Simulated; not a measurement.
**C8H10O: geometry at several levels**

The task, for C8H10O: geometry at several levels.

Program: an electronic-structure code. Level of theory: the levels named in each step. These are calculated values, not measurements.

### 1 The structure to begin with

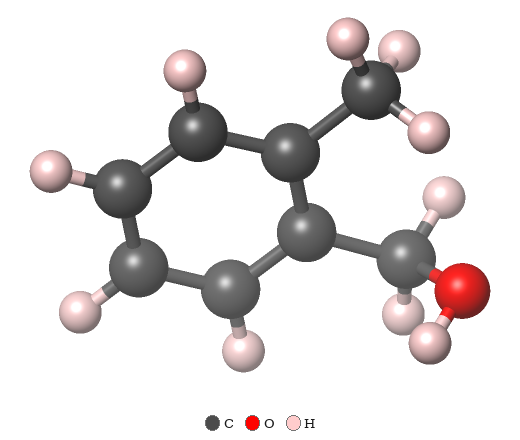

Start, viewed from a chosen angle; carbon dark grey, oxygen red, hydrogen pink.

As a file:

```xyz
19

C    -0.1526    2.1893    0.3698
C    -0.5069    0.7456    0.1875
C    -1.7454    0.2664    0.5922
C    -2.0924   -1.0622    0.4215
C    -1.1941   -1.9388   -0.1592
C     0.0470   -1.4766   -0.5603
C     0.3987   -0.1435   -0.3991
C     1.7717    0.3232   -0.8156
O     2.5949    0.6506    0.2890
H    -0.8959    2.6950    0.9808
H     0.8230    2.2857    0.8410
H    -0.1056    2.6900   -0.5979
H    -2.4503    0.9469    1.0485
H    -3.0631   -1.4115    0.7417
H    -1.4560   -2.9771   -0.2989
H     0.7524   -2.1610   -1.0121
H     2.2551   -0.4514   -1.4282
H     1.7073    1.2402   -1.4072
H     2.6405   -0.1155    0.8715
```

### 2 A rough first relaxation, PBE-D4/def2-SVP

The input, input.yaml:

```yaml
crystal:
  periodic: [false, false, false]
  atoms:
    - { symbol: C, position_ang: [-0.1526, 2.18927, 0.36979] }
    - { symbol: C, position_ang: [-0.50688, 0.74555, 0.18753] }
    - { symbol: C, position_ang: [-1.74543, 0.26636, 0.59223] }
    - { symbol: C, position_ang: [-2.09241, -1.06218, 0.42151] }
    - { symbol: C, position_ang: [-1.19406, -1.93877, -0.15924] }
    - { symbol: C, position_ang: [0.04696, -1.4766, -0.56026] }
    - { symbol: C, position_ang: [0.39866, -0.14347, -0.39908] }
    - { symbol: C, position_ang: [1.77172, 0.32316, -0.8156] }
    - { symbol: O, position_ang: [2.59489, 0.65058, 0.28903] }
    - { symbol: H, position_ang: [-0.89592, 2.69499, 0.98077] }
    - { symbol: H, position_ang: [0.82302, 2.28573, 0.84103] }
    - { symbol: H, position_ang: [-0.10562, 2.69001, -0.59787] }
    - { symbol: H, position_ang: [-2.45035, 0.94688, 1.04848] }
    - { symbol: H, position_ang: [-3.06307, -1.41152, 0.7417] }
    - { symbol: H, position_ang: [-1.456, -2.97705, -0.29889] }
    - { symbol: H, position_ang: [0.75241, -2.16105, -1.01208] }
    - { symbol: H, position_ang: [2.25513, -0.45136, -1.42817] }
    - { symbol: H, position_ang: [1.70727, 1.24017, -1.40724] }
    - { symbol: H, position_ang: [2.64048, -0.11551, 0.87147] }
basis:
  gaussian: { orbitals: def2-SVP }
hamiltonian:
  xc: pbe
  dispersion: d4
relax:
  f_tol: 0.03
  max_steps: 200
```

Launch:

```sh
$ dft run input.yaml --threads 4 --pin off --max-ram 10240MiB --backend cpu --events-out ev --progress --plain --runs-dir out
```

The log of the run (excerpt; [...] marks lines left out):

```text
Warning: RAYON_NUM_THREADS=4 ignored (pool sized by the plan → 4); use --threads N
[...]
Functional definition: PBE
[...]
1987 factors; their error is unknown
[...]
mean field -10484.95798318 eV, -385.3150989221 hartree, gradient 2.2e-5 eV, S^2 0.000000; 0 other end points of the search recorded, 0 dependent functions left out
[...]
reference -10484.95802123 eV, -385.3151003202 hartree; 33, 33 occupied and 143, 143 virtual orbitals, 1987 factors
relax step   1: F+E_penalty+E_count = -10485.48808948 eV  Δ(F+E_penalty+E_count) = +0.000e0 eV  max|allowed force component| = 7.737e-1 eV/Å  Δτ_max = 0.0000 Å  (32 SCF iters, accepted)
[...]
relax step   4: F+E_penalty+E_count = -10485.62999070 eV  Δ(F+E_penalty+E_count) = -5.585e-4 eV  max|allowed force component| = 3.744e-2 eV/Å  Δτ_max = 0.0219 Å  (33 SCF iters, accepted)
[...]
relax step   5: F+E_penalty+E_count = -10485.63035092 eV  Δ(F+E_penalty+E_count) = -3.602e-4 eV  max|allowed force component| = 1.565e-2 eV/Å  Δτ_max = 0.0204 Å  (33 SCF iters, accepted)
1987 factors; their error is unknown
[...]
mean field -10485.10638468 eV, -385.3205525768 hartree, gradient 1.1e-5 eV, S^2 0.000000; 1 other end points of the search recorded, 0 dependent functions left out
[...]
reference -10485.10642335 eV, -385.3205539977 hartree; 33, 33 occupied and 143, 143 virtual orbitals, 1987 factors
Total energy: -10485.63038959 eV, -385.3398094017 hartree
[...]
Atom 2 at    -1.755229     0.262138     0.607980 Å, force    -0.000637    -0.002181    -0.002016 eV/Å
Atom 3 at    -2.114209    -1.083229     0.426613 Å, force     0.001891     0.001440     0.000816 eV/Å
Atom 4 at    -1.210838    -1.970956    -0.173129 Å, force    -0.001262     0.004343    -0.003128 eV/Å
Atom 5 at     0.045204    -1.498030    -0.583418 Å, force    -0.000909    -0.001421    -0.002825 eV/Å
Atom 6 at     0.413983    -0.151188    -0.410113 Å, force    -0.008133    -0.003718     0.013370 eV/Å
Atom 7 at     1.795137     0.310290    -0.824998 Å, force    -0.000608    -0.000001    -0.015655 eV/Å
Atom 8 at     2.607683     0.711352     0.274851 Å, force     0.001252    -0.009580     0.003932 eV/Å
Atom 9 at    -0.891446     2.733220     1.003623 Å, force     0.004795    -0.003998    -0.003992 eV/Å
Atom 10 at     0.858082     2.298340     0.864112 Å, force    -0.007142     0.000256    -0.003015 eV/Å
Atom 11 at    -0.071050     2.730241    -0.587161 Å, force    -0.001027    -0.005255     0.004601 eV/Å
Atom 12 at    -2.468455     0.956956     1.080530 Å, force     0.004384    -0.004922    -0.003699 eV/Å
Atom 13 at    -3.103588    -1.436220     0.756751 Å, force     0.007855     0.002104     0.000811 eV/Å
Atom 14 at    -1.479975    -3.028306    -0.319382 Å, force     0.001744     0.007328    -0.000922 eV/Å
Atom 15 at     0.763363    -2.189109    -1.055690 Å, force    -0.004963     0.004486     0.005167 eV/Å
Atom 16 at     2.283877    -0.494444    -1.427180 Å, force    -0.001675     0.006124     0.007548 eV/Å
Atom 17 at     1.727776     1.202580    -1.483394 Å, force    -0.000250    -0.002668     0.000320 eV/Å
Atom 18 at     2.567280    -0.013377     0.927105 Å, force    -0.001033     0.008300    -0.000905 eV/Å
Dipole moment:    -0.106744    -0.172638     0.027247 e Å
```

Run time: 18 s. Hardware: 4 threads of Intel Xeon Platinum 8259CL at 2.50GHz (Skylake/Cascade Lake), shared host; peak memory 0.28 GiB.

Relaxation path:

```
step  energy from step 1 (eV)  largest force component (eV/Å)
   1                   0.0000                          0.7737
   2                  -0.1285                          0.2704
   3                  -0.1413                          0.0513
   4                  -0.1419                          0.0374
   5                  -0.1423                          0.0157
```

Step 1 is the start.

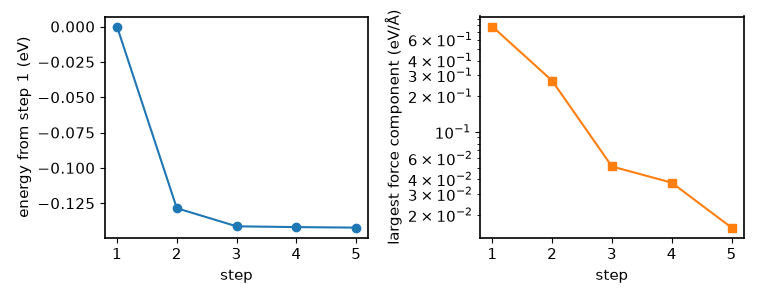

Energy and largest force along the relaxation.

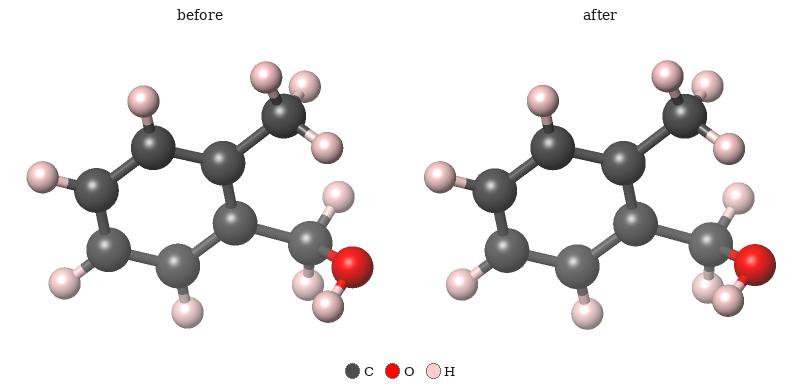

Before and after, at one scale.

Before: Bond lengths (14 of 19 bonds, heavy atoms first): C1–C2 1.498 Å, C2–C3 1.388 Å, C3–C4 1.384 Å, C4–C5 1.383 Å, C5–C6 1.384 Å, C2–C7 1.398 Å, C6–C7 1.388 Å, C7–C8 1.509 Å, C8–O9 1.416 Å, C1–H10 1.087 Å, C1–H11 1.088 Å, C1–H12 1.091 Å, C3–H13 1.081 Å, C4–H14 1.080 Å. Angles (14 of 31 angles, heavy atoms first): C1–C2–C3 120.5°, C1–C2–C7 120.7°, C3–C2–C7 118.7°, C2–C3–C4 121.3°, C3–C4–C5 119.8°, C4–C5–C6 119.5°, C5–C6–C7 121.0°, C2–C7–C6 119.7°, C2–C7–C8 120.6°, C6–C7–C8 119.7°, C7–C8–O9 112.7°, C2–C1–H10 110.8°, C2–C1–H11 110.5°, C2–C1–H12 110.2°.

After: Bond lengths (14 of 19 bonds, heavy atoms first): C1–C2 1.508 Å, C2–C3 1.407 Å, C3–C4 1.404 Å, C4–C5 1.401 Å, C5–C6 1.403 Å, C2–C7 1.422 Å, C6–C7 1.407 Å, C7–C8 1.514 Å, C8–O9 1.425 Å, C1–H10 1.107 Å, C1–H11 1.108 Å, C1–H12 1.112 Å, C3–H13 1.102 Å, C4–H14 1.101 Å. Angles (14 of 31 angles, heavy atoms first): C1–C2–C3 120.8°, C1–C2–C7 120.7°, C3–C2–C7 118.5°, C2–C3–C4 121.6°, C3–C4–C5 119.8°, C4–C5–C6 119.2°, C5–C6–C7 121.4°, C2–C7–C6 119.5°, C2–C7–C8 120.7°, C6–C7–C8 119.8°, C7–C8–O9 113.2°, C2–C1–H10 111.6°, C2–C1–H11 110.7°, C2–C1–H12 111.1°.

### 3 Relaxation, HF/STO-3G

The input, input.yaml:

```yaml
crystal:
  periodic: [false, false, false]
  atoms:
    - { symbol: C, position_ang: [-0.13827094, 2.2028937, 0.38966311] }
    - { symbol: C, position_ang: [-0.50112429, 0.75203828, 0.19834834] }
    - { symbol: C, position_ang: [-1.7552289, 0.26213758, 0.60798037] }
    - { symbol: C, position_ang: [-2.11420894, -1.08322889, 0.42661253] }
    - { symbol: C, position_ang: [-1.21083763, -1.97095623, -0.17312886] }
    - { symbol: C, position_ang: [0.04520412, -1.49802959, -0.58341831] }
    - { symbol: C, position_ang: [0.4139829, -0.15118827, -0.41011293] }
    - { symbol: C, position_ang: [1.79513686, 0.31029042, -0.82499844] }
    - { symbol: O, position_ang: [2.60768259, 0.71135159, 0.27485079] }
    - { symbol: H, position_ang: [-0.89144635, 2.73322017, 1.00362345] }
    - { symbol: H, position_ang: [0.85808237, 2.29834033, 0.86411176] }
    - { symbol: H, position_ang: [-0.07104988, 2.73024054, -0.58716095] }
    - { symbol: H, position_ang: [-2.46845514, 0.95695617, 1.0805299] }
    - { symbol: H, position_ang: [-3.10358773, -1.43622025, 0.75675056] }
    - { symbol: H, position_ang: [-1.47997486, -3.0283063, -0.31938193] }
    - { symbol: H, position_ang: [0.76336308, -2.18910856, -1.05568995] }
    - { symbol: H, position_ang: [2.28387678, -0.49444358, -1.42717992] }
    - { symbol: H, position_ang: [1.72777551, 1.20257974, -1.48339436] }
    - { symbol: H, position_ang: [2.56728043, -0.01337685, 0.92710486] }
basis:
  gaussian: { orbitals: STO-3G }
hamiltonian:
  xc: hf
relax:
  f_tol: 0.004
  max_steps: 150
```

Launch:

```sh
$ dft run input.yaml --threads 4 --pin off --max-ram 10240MiB --backend cpu --events-out ev --progress --plain --runs-dir out
```

The log of the run (excerpt; [...] marks lines left out):

```text
Warning: RAYON_NUM_THREADS=4 ignored (pool sized by the plan → 4); use --threads N
[...]
Functional definition: HF
[...]
867 factors; integrals over basis functions are off by at most 1.5e-5 eV
[...]
mean field -10309.81276682 eV, -378.8786309384 hartree, gradient 4.9e-5 eV, S^2 0.000000; 0 other end points of the search recorded, 0 dependent functions left out
[...]
reference -10309.81276682 eV, -378.8786309384 hartree; 33, 33 occupied and 22, 22 virtual orbitals, 867 factors
relax step   1: F+E_penalty+E_count = -10309.81276682 eV  Δ(F+E_penalty+E_count) = +0.000e0 eV  max|allowed force component| = 1.912e0 eV/Å  Δτ_max = 0.0000 Å  (33 SCF iters, accepted)
[...]
relax step   3: F+E_penalty+E_count = -10310.00037579 eV  Δ(F+E_penalty+E_count) = -4.107e-3 eV  max|allowed force component| = 5.917e-2 eV/Å  Δτ_max = 0.0386 Å  (26 SCF iters, accepted)
[...]
Atom 9 at    -0.887006     2.697147     1.018299 Å, force     0.000769    -0.000073    -0.000393 eV/Å
Atom 10 at     0.826794     2.305615     0.852502 Å, force    -0.000819    -0.000038    -0.000201 eV/Å
Atom 11 at    -0.121348     2.724078    -0.565524 Å, force    -0.000188     0.000293     0.000362 eV/Å
Atom 12 at    -2.463235     0.944815     1.040722 Å, force    -0.001185     0.000155    -0.000265 eV/Å
Atom 13 at    -3.085136    -1.414778     0.724689 Å, force    -0.000503    -0.000740     0.000497 eV/Å
Atom 14 at    -1.473743    -2.987061    -0.307038 Å, force     0.000238    -0.001244     0.001267 eV/Å
Atom 15 at     0.743224    -2.175161    -1.009606 Å, force    -0.000621    -0.000941    -0.001036 eV/Å
Atom 16 at     2.281124    -0.483995    -1.395974 Å, force     0.001090    -0.000106     0.000058 eV/Å
Atom 17 at     1.712894     1.185103    -1.479028 Å, force     0.000011     0.000075    -0.000632 eV/Å
Atom 18 at     2.673025    -0.080621     0.855621 Å, force    -0.000895    -0.000241    -0.000281 eV/Å
Dipole moment:    -0.112904    -0.207953    -0.014021 e Å
```

Wall time 13 s (4 threads of Intel Xeon Platinum 8259CL at 2.50GHz (Skylake/Cascade Lake), shared host); peak memory 0.15 GiB.

The steps of the relaxation:

```csv
step,E - E(step 1) (eV),largest force component (eV/Å)
1,0.0000,1.9119
2,-0.1835,0.2753
3,-0.1876,0.0592
4,-0.1881,0.0649
5,-0.1885,0.0255
6,-0.1886,0.0076
7,-0.1886,0.0042
8,-0.1886,0.0032
9,-0.1886,0.0041
10,-0.1886,0.0039
```

Step 1 is the start.

Before: Bond lengths (14 of 19 bonds, heavy atoms first): C1–C2 1.508 Å, C2–C3 1.407 Å, C3–C4 1.404 Å, C4–C5 1.401 Å, C5–C6 1.403 Å, C2–C7 1.422 Å, C6–C7 1.407 Å, C7–C8 1.514 Å, C8–O9 1.425 Å, C1–H10 1.107 Å, C1–H11 1.108 Å, C1–H12 1.112 Å, C3–H13 1.102 Å, C4–H14 1.101 Å. Angles (14 of 31 angles, heavy atoms first): C1–C2–C3 120.8°, C1–C2–C7 120.7°, C3–C2–C7 118.5°, C2–C3–C4 121.6°, C3–C4–C5 119.8°, C4–C5–C6 119.2°, C5–C6–C7 121.4°, C2–C7–C6 119.5°, C2–C7–C8 120.7°, C6–C7–C8 119.8°, C7–C8–O9 113.2°, C2–C1–H10 111.6°, C2–C1–H11 110.7°, C2–C1–H12 111.1°.

After: Bond lengths (14 of 19 bonds, heavy atoms first): C1–C2 1.527 Å, C2–C3 1.389 Å, C3–C4 1.387 Å, C4–C5 1.383 Å, C5–C6 1.387 Å, C2–C7 1.402 Å, C6–C7 1.388 Å, C7–C8 1.537 Å, C8–O9 1.439 Å, C1–H10 1.085 Å, C1–H11 1.086 Å, C1–H12 1.088 Å, C3–H13 1.082 Å, C4–H14 1.083 Å. Angles (14 of 31 angles, heavy atoms first): C1–C2–C3 120.2°, C1–C2–C7 120.9°, C3–C2–C7 118.9°, C2–C3–C4 121.2°, C3–C4–C5 119.8°, C4–C5–C6 119.5°, C5–C6–C7 121.1°, C2–C7–C6 119.5°, C2–C7–C8 120.8°, C6–C7–C8 119.7°, C7–C8–O9 113.2°, C2–C1–H10 110.6°, C2–C1–H11 110.8°, C2–C1–H12 110.7°.

(Part 1 of 2 ends here.)
